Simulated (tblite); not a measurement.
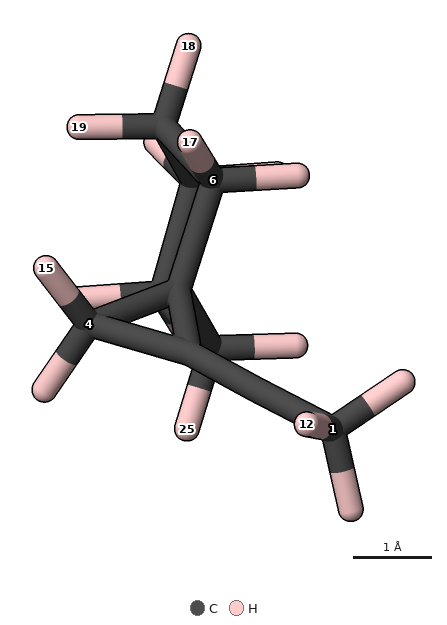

Fig. 1: The input geometry (stick view, seen at an oblique angle; atoms are numbered from 1 in the order of the input). Bond lengths as drawn: C–C 1.23 to 1.63 Å and C–H 1.08 to 1.09 Å.

## Frequency calculation, with input and output: C10H15 (charge +1)

C10H15, charge +1, computed with GFN2-xTB harmonic vibrations, gas phase (tblite 0.8.0).

### Input file
```
{"job": {"kind": "ir", "xc": "GFN2-xTB", "basis": "xTB"}, "charge": 1, "multiplicity": 1}
C      3.857127    -0.757900     1.051696
C      2.729201    -0.073739     0.536417
C      1.731345     0.491463     0.104459
C      0.822074     1.490284    -0.528565
C      0.118934     0.312133    -0.032405
C     -0.322694    -0.762496    -0.969070
C     -1.797054    -0.461543    -1.317118
C     -2.639680    -0.406873    -0.050173
C     -2.103259     0.650039     0.905288
C     -0.629088     0.355333     1.258260
H      3.687034    -1.836434     1.010359
H      4.723733    -0.546955     0.419905
H      4.069418    -0.457759     2.077519
H      0.755496     2.422393     0.020223
H      0.979821     1.607264    -1.594227
H     -0.267199    -1.741223    -0.489908
H      0.277677    -0.781301    -1.878988
H     -2.160498    -1.241082    -1.985500
H     -1.855880     0.492097    -1.844210
H     -2.638997    -1.382969     0.438130
H     -3.670901    -0.167367    -0.311218
H     -2.173789     1.637404     0.446052
H     -2.682309     0.663881     1.827995
H     -0.575561    -0.608413     1.767400
H     -0.245887     1.127909     1.925505
```

The first line tells a small driver script what to run in tblite; the rest is the geometry in Å.

Hardware: 1 CPU thread, shared host.

### Output
```
mode    cm-1     km/mol
  1      22.9      3.03
  2      74.8      1.31
  3      83.8      0.35
  4     142.5      8.51
  5     187.8      0.10
  6     264.5      5.56
  7     283.8     15.31
  8     308.7     16.23
  9     355.5      0.41
 10     383.2      0.38
 11     394.8      4.33
 12     420.8      0.14
 13     438.1     67.29
 14     503.2     31.70
 15     653.7    133.07
 16     699.2     29.95
 17     803.7     62.00
 18     822.6      3.84
 19     879.6      0.32
 20     892.7      1.25
 21     904.2      1.82
 22     928.3     15.31
 23     954.0      2.26
 24     957.0      2.03
 25     967.6      5.41
 26     979.5     26.27
 27    1006.9     24.30
 28    1044.4      4.05
 29    1065.5     95.83
 30    1080.2     16.68
 31    1084.2      0.76
 32    1120.9      5.09
 33    1128.2      9.94
 34    1156.2      3.23
 35    1194.1     55.98
 36    1221.1     14.10
 37    1223.3      4.26
 38    1264.2      0.52
 39    1283.9     13.13
 40    1290.3     50.63
 41    1318.4      0.59
 42    1321.5     74.79
 43    1334.4    109.41
 44    1349.2      0.20
 45    1358.7      1.98
 46    1365.9     25.08
 47    1386.2     18.61
 48    1440.4     38.90
 49    1463.8      0.93
 50    1470.7      5.71
 51    1471.1      5.71
 52    1477.9      7.79
 53    1487.4      0.86
 54    2195.0    685.44
 55    2968.7      9.13
 56    2985.3     17.41
 57    2985.6     12.42
 58    2987.5      0.21
 59    2993.1      0.50
 60    2997.6      0.50
 61    3004.3     10.93
 62    3005.2     13.80
 63    3006.5     78.92
 64    3008.5      3.46
 65    3016.7      7.10
 66    3017.4     11.45
 67    3018.7     16.71
 68    3049.1      1.66
 69    3064.3      0.01
```

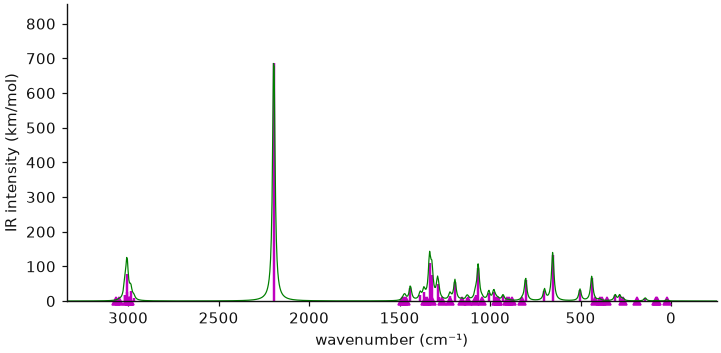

Fig. 2: Harmonic infrared spectrum, unscaled: sticks (degenerate modes added up, dark ones marked on the axis) with a Lorentzian envelope of 16 cm⁻¹ full width, scaled to the tallest stick. 69 modes from 23 to 3064 cm⁻¹, none imaginary. The strongest line is at 2195 cm⁻¹ (685 km/mol).

### Summary

```json
{"quantity": "outcome", "value": "converged"}
{"quantity": "total energy", "value": "−777.6452 eV"}
{"quantity": "zero-point energy", "value": "137.2670 kcal/mol"}
{"quantity": "peak memory", "value": "0.17 GiB"}
```
